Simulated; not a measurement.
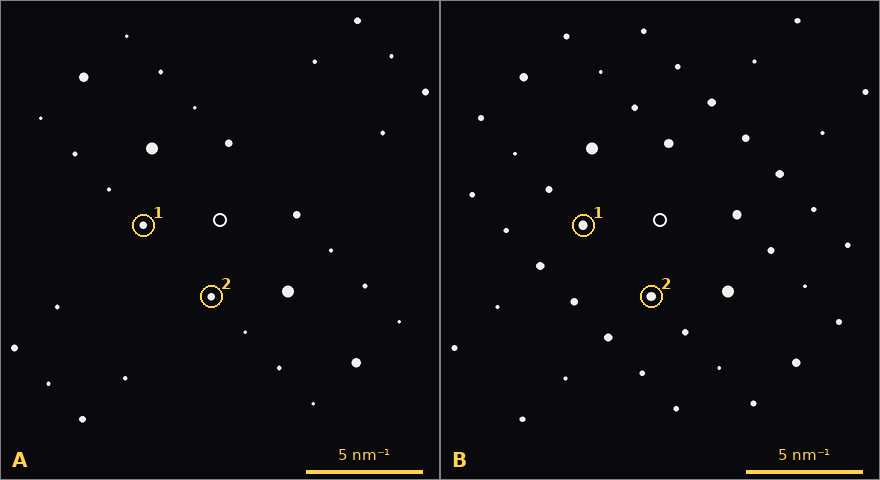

Kinematic electron diffraction patterns (300 kV, B = 0.5 Å², same scale) along [011] of the run's own cell, for the start and the end of one relaxation of Si2C with the program, DFT, PAW plane waves, r2scan. k mesh 4×4×4. The start is a generated model structure, and the relaxation ends in the nearest stationary point of its symmetry, not necessarily the ground state. Spot 1 is -1 -1 1 and spot 2 is 1 -1 1 in both.

Start structure:

```
C Si
1.0
     4.69634    0.00000    0.00000
     0.00000    5.97581    0.00000
     0.00000    0.00000    5.16746
C Si
4 8
Direct
  0.00000 0.37500 0.25000
  0.50000 0.12500 0.75000
  0.00000 0.62500 0.75000
  0.50000 0.87500 0.25000
  0.24500 0.12500 0.08300
  0.25500 0.37500 0.58300
  0.74500 0.37500 0.91700
  0.75500 0.12500 0.41700
  0.75500 0.87500 0.91700
  0.74500 0.62500 0.41700
  0.25500 0.62500 0.08300
  0.24500 0.87500 0.58300
```

Which pattern belongs to the start structure, and which to the relaxed one?

A is the start: its cell gives d(1) = 3.004 Å, d(2) = 3.004 Å and an angle of 79.5°. The spot positions hardly differ, so the intensities decide: those computed from the start structure match A, and B is the relaxed structure.

Name reflections whose intensity changes strongly on relaxation.

1 2 -2, 0 2 -2, 2 -2 2 come into sight; 2 -1 1 goes from 0.2 to 9.5 % of the strongest spot; 1 1 -1 goes from 14 to 36 % of the strongest spot.

What did the relaxation do to the structure and the energy?

The cell was held fixed; with the mean shift removed, the atoms moved by up to 0.29 Å relative to the cell; the space group stayed Pbcn (No. 60); the free energy fell by 120 meV an atom.

The run behind this (12 atoms in its input) took 3.7 min of wall time on 2 threads of Arm Neoverse V1, with a peak memory of 0.82 GiB. Launch command: `dft run input.yaml --threads 2 --pin off --max-ram 2560MiB --backend cpu --events-out ev --progress --plain --runs-dir out`. The host was shared, and the program was a development build.
